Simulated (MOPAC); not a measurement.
# GeNH2F2 (SMILES [NH2][Ge]([F])[F]) at PM3

What is the adiabatic ionisation energy of GeNH2F2 at PM3? 

The calculation is run with MOPAC 23.2.5.

11 further runs of the same task are left out: 11 set aside as unsound or not needed.

## (1) The structure to begin with

GeNH2F2 has 6 atoms, charge 0, and is taken as a doublet. SMILES: `[NH2][Ge]([F])[F]`. All atoms were displaced at random from a relaxed shape. The run starts from this shape.

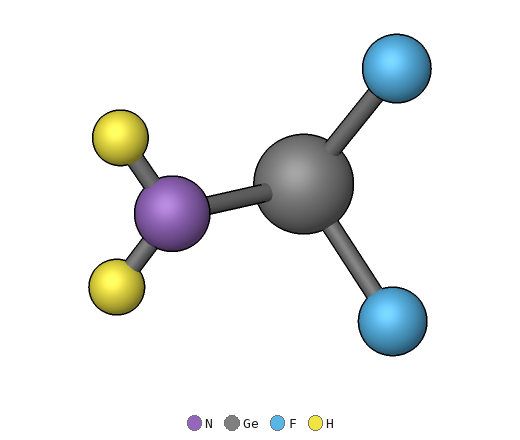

Viewed from a chosen angle; nitrogen purple, germanium grey, fluorine blue, hydrogen yellow.

## (2) A structure relaxation at PM3

Contents of f2geh2n.mop:

```
gnorm=0.05 uhf doublet ef mullik gradients cycles=300 disp pm3 aux(precision=6) threads=1
F2GeH2N optimise
[NH2][Ge]([F])[F]
N     -0.216473     0.846380    -0.337951
Ge    -0.072858    -0.780050     0.489372
F      1.509405    -0.797184     1.170202
F     -0.050692    -1.952036    -0.798272
H     -0.112568     1.633280     0.268519
H     -1.025137     0.942012    -0.895659
```

Launch:

```console
$ mopac f2geh2n.mop
```

f2geh2n.out:

```text
MOPAC v23.2.5
PM3 CALCULATION RESULTS
[...]
 *  GNORM      - EXIT WHEN GRADIENT NORM DROPS BELOW 0.050
[...]
           Empirical Formula: H2 N Ge F2  =     6 atoms
      MOLECULAR POINT GROUP   :   C1
[...]
 CYCLE:     1 TIME:   0.004 TIME LEFT:  2.00D  GRAD.:    44.462 HEAT: -138.7865
[...]
 CYCLE:    20 TIME:   0.000 TIME LEFT:  2.00D  GRAD.:     0.033 HEAT: -141.1741
[...]
     SCF FIELD WAS ACHIEVED
[...]
                              SUM =       -141.17408 KCAL/MOL = FINAL HEAT OF FORMATION
          TOTAL ENERGY            =      -1163.87048 EV
          ELECTRONIC ENERGY       =      -2391.92126 EV
          CORE-CORE REPULSION     =       1228.05077 EV
          COSMO AREA              =        101.35 SQUARE ANGSTROMS
          COSMO VOLUME            =         87.60 CUBIC ANGSTROMS
          GRADIENT NORM           =          0.03253          =       0.01328 PER ATOM
          IONIZATION POTENTIAL    =          8.896332 EV
          ALPHA SOMO LUMO (EV)    =         -8.896 -0.049
          BETA  SOMO LUMO (EV)    =         -9.977 -1.650
          NO. OF ALPHA ELECTRONS  =         13
          NO. OF BETA  ELECTRONS  =         12
          MOLECULAR WEIGHT        =        126.6093         POINT GROUP:  Cs
[...]
                             CARTESIAN COORDINATES
   1    N       -0.291978202     0.905255964    -0.319344046
   2   Ge        0.017618327    -0.751693451     0.397411634
   3    F        1.484894273    -0.860234218     1.260080629
   4    F       -0.102676925    -2.020514912    -0.735817453
   5    H       -0.176600899     1.682024093     0.292141496
   6    H       -1.115347252     1.004185165    -0.869591687
           Empirical Formula: H2 N Ge F2  =     6 atoms
      MOLECULAR POINT GROUP   :   Cs
[...]
              NET ATOMIC CHARGES AND DIPOLE CONTRIBUTIONS
  ATOM NO.   TYPE          CHARGE      No. of ELECS.   s-Pop       p-Pop
    1          N          -0.159697        5.1597     1.41403     3.74567
    2         Ge           0.621165        3.3788     0.85988     2.51896
    3          F          -0.288035        7.2880     1.65430     5.63374
    4          F          -0.288018        7.2880     1.65435     5.63367
    5          H           0.057283        0.9427     0.94272
    6          H           0.057302        0.9427     0.94270
 DIPOLE           X         Y         Z       TOTAL
 POINT-CHG.    -1.991     1.787     0.546     2.731
 HYBRID        -0.076     0.388    -0.155     0.425
 SUM           -2.068     2.176     0.391     3.027
[...]
                    (S**2)  =    0.754179
[...]
 * JOB ENDED NORMALLY *
[...]
```

Run time: 0.04 s. Hardware: 1 thread of Intel Xeon 6975P-C (Granite Rapids), shared host.

Steps, from the record of the run:

```csv
step,energy from the first frame kept (eV),largest force (eV/Å)
0,0.0000,1.4762
1,-0.0291,0.6773
2,-0.0413,0.7867
3,-0.0681,0.5865
4,-0.0748,0.9651
5,-0.0877,0.4632
6,-0.0902,0.4843
7,-0.0945,0.1787
8,-0.0967,0.1643
9,-0.0993,0.1453
10,-0.1026,0.0567
11,-0.1028,0.0293
12,-0.1029,0.0352
13,-0.1031,0.0341
14,-0.1034,0.0296
15,-0.1035,0.0175
16,-0.1035,0.0091
17,-0.1035,0.0038
18,-0.1035,0.0025
19,-0.1035,0.0009
```

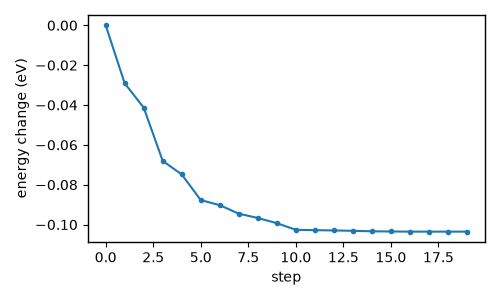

Energy along the run.

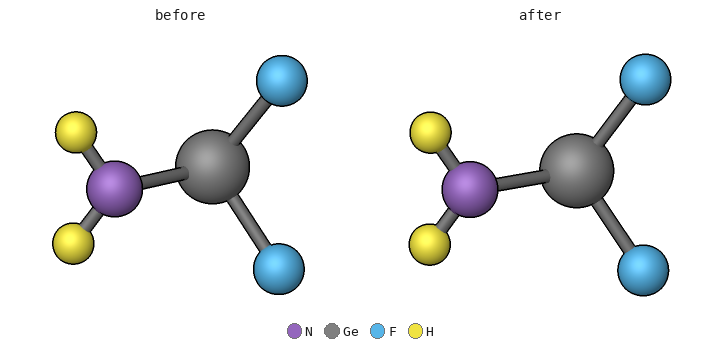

Before and after, at one scale.

After the run. Bond lengths: N1–Ge2 1.832 Å, Ge2–F3 1.706 Å, Ge2–F4 1.705 Å, N1–H5 0.995 Å, N1–H6 0.995 Å. Angles: N1–Ge2–F3 113.6°, N1–Ge2–F4 113.6°, F3–Ge2–F4 110.5°, Ge2–N1–H5 116.5°, Ge2–N1–H6 116.5°, H5–N1–H6 111.0°.

## (3) The singlet cation: a geometry optimisation at PM3

Contents of job.mop:

```
PM3 CYCLES=300 CHARGE=1 DISP GNORM=0.05 AUX(PRECISION=9) THREADS=1
optimise of F2GeH2N

N     -0.291978 1     0.905256 1    -0.319344 1
Ge     0.017618 1    -0.751693 1     0.397412 1
F      1.484894 1    -0.860234 1     1.260081 1
F     -0.102677 1    -2.020515 1    -0.735817 1
H     -0.176601 1     1.682024 1     0.292141 1
H     -1.115347 1     1.004185 1    -0.869592 1
```

Launch:

```console
$ mopac job.mop
```

job.out:

```text
MOPAC v23.2.5
PM3 CALCULATION RESULTS
[...]
 *  GNORM      - EXIT WHEN GRADIENT NORM DROPS BELOW 0.050
[...]
           Empirical Formula: H2 N Ge F2  =     6 atoms
      MOLECULAR POINT GROUP   :   Cs
[...]
 CYCLE:     1 TIME:   0.000 TIME LEFT:  2.00D  GRAD.:    72.265 HEAT:  59.48319
[...]
 CYCLE:    30 TIME:   0.000 TIME LEFT:  2.00D  GRAD.:     0.045 HEAT:  50.47275
[...]
     SCF FIELD WAS ACHIEVED
[...]
                              SUM =         50.47275 KCAL/MOL = FINAL HEAT OF FORMATION
          TOTAL ENERGY            =      -1155.55989 EV
          ELECTRONIC ENERGY       =      -2383.35634 EV
          CORE-CORE REPULSION     =       1227.79645 EV
          COSMO AREA              =        100.64 SQUARE ANGSTROMS
          COSMO VOLUME            =         86.54 CUBIC ANGSTROMS
          GRADIENT NORM           =          0.04500          =       0.01837 PER ATOM
          IONIZATION POTENTIAL    =         16.264266 EV
          HOMO LUMO ENERGIES (EV) =        -16.264 -7.964
          NO. OF FILLED LEVELS    =         12
          MOLECULAR WEIGHT        =        126.6093         POINT GROUP:  C2v
[...]
                             CARTESIAN COORDINATES
   1    N       -0.456440318     0.883072285    -0.175096433
   2   Ge        0.223030125    -0.696212654     0.202019189
   3    F        1.369770356    -0.904505916     1.396639542
   4    F       -0.239048948    -2.077024215    -0.613444789
   5    H       -0.190656966     1.713238977     0.301946148
   6    H       -1.139540146     1.022383968    -0.883099959
           Empirical Formula: H2 N Ge F2  =     6 atoms
      MOLECULAR POINT GROUP   :   C2v
[...]
              NET ATOMIC CHARGES AND DIPOLE CONTRIBUTIONS
  ATOM NO.   TYPE          CHARGE      No. of ELECS.   s-Pop       p-Pop
    1          N           0.090069        4.9099     1.30866     3.60127
    2         Ge           1.076660        2.9233     0.80535     2.11799
    3          F          -0.183251        7.1833     1.62339     5.55986
    4          F          -0.183211        7.1832     1.62332     5.55989
    5          H           0.099855        0.9001     0.90015
    6          H           0.099878        0.9001     0.90012
 DIPOLE           X         Y         Z       TOTAL
 POINT-CHG.    -1.813     4.210    -1.005     4.693
 HYBRID        -0.193     0.448    -0.107     0.500
 SUM           -2.007     4.659    -1.112     5.193
[...]
 * JOB ENDED NORMALLY *
[...]
```

Wall time 0.04 s (1 thread of Intel Xeon 6975P-C (Granite Rapids), shared host).

Steps, from the record of the run:

```csv
step,energy from the first frame kept (eV),largest force (eV/Å)
0,0.0000,2.1096
2,-0.1531,2.0190
4,-0.2297,1.9808
6,-0.3507,0.4803
8,-0.3789,0.4375
10,-0.3878,0.1122
12,-0.3894,0.0651
14,-0.3903,0.0280
16,-0.3904,0.0190
18,-0.3905,0.0371
20,-0.3907,0.0053
22,-0.3907,0.0036
24,-0.3907,0.0025
26,-0.3907,0.0019
28,-0.3907,0.0014
29,-0.3907,0.0011
```

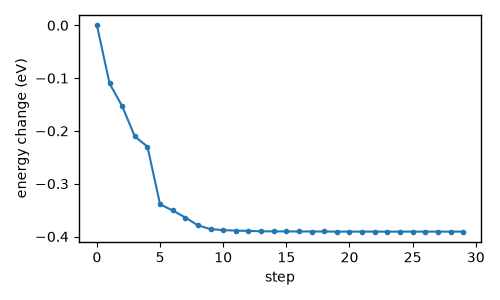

Energy along the run.

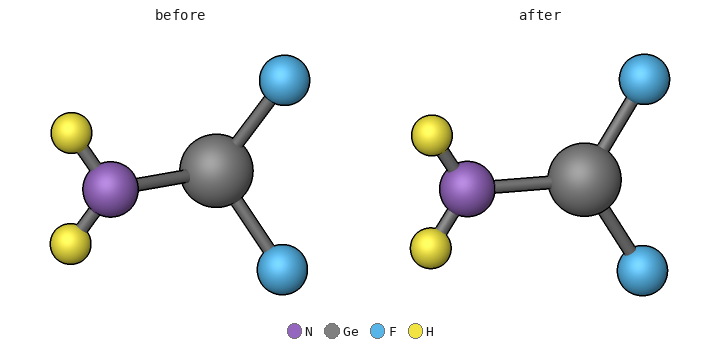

Before and after, at one scale.

After the run. Bond lengths: N1–Ge2 1.760 Å, Ge2–F3 1.669 Å, Ge2–F4 1.669 Å, N1–H5 0.994 Å, N1–H6 0.994 Å. Angles: N1–Ge2–F3 122.0°, N1–Ge2–F4 122.1°, F3–Ge2–F4 115.9°, Ge2–N1–H5 122.9°, Ge2–N1–H6 122.9°, H5–N1–H6 114.1°.

## (4) Summary of results

At PM3:

| quantity | value |
| --- | --- |
| run 1, PM3: total energy at the end | -42.77145 Eh |
| run 1, PM3: dipole moment | 3.03 D |
| run 1, PM3: HOMO energy (over α and β) | -8.90 eV |
| run 1, PM3: LUMO energy (over α and β) | -1.65 eV |
| run 1, PM3: heat of formation | -141.2 kcal/mol |
| run 1, PM3: ⟨S²⟩ | 0.754 |
| singlet cation: total energy at the end | -42.46604 Eh |
| singlet cation: HOMO energy | -16.26 eV |
| singlet cation: LUMO energy | -7.96 eV |
| singlet cation: HOMO–LUMO gap | 8.30 eV |
| singlet cation: heat of formation | 50.5 kcal/mol |
| adiabatic ionisation energy (to the singlet cation, no zero-point term) | 8.311 eV |

What this shows: The adiabatic ionisation energy (to the singlet cation, no zero-point term) is 8.31 eV (802 kJ/mol). The optimisation (run 1, PM3) took 19 steps and changed the energy by -0.104 eV. Mulliken charges (run 1, PM3) run from -0.31 on N1 to +0.74 on Ge2. The optimisation (singlet cation) took 29 steps and changed the energy by -0.391 eV.
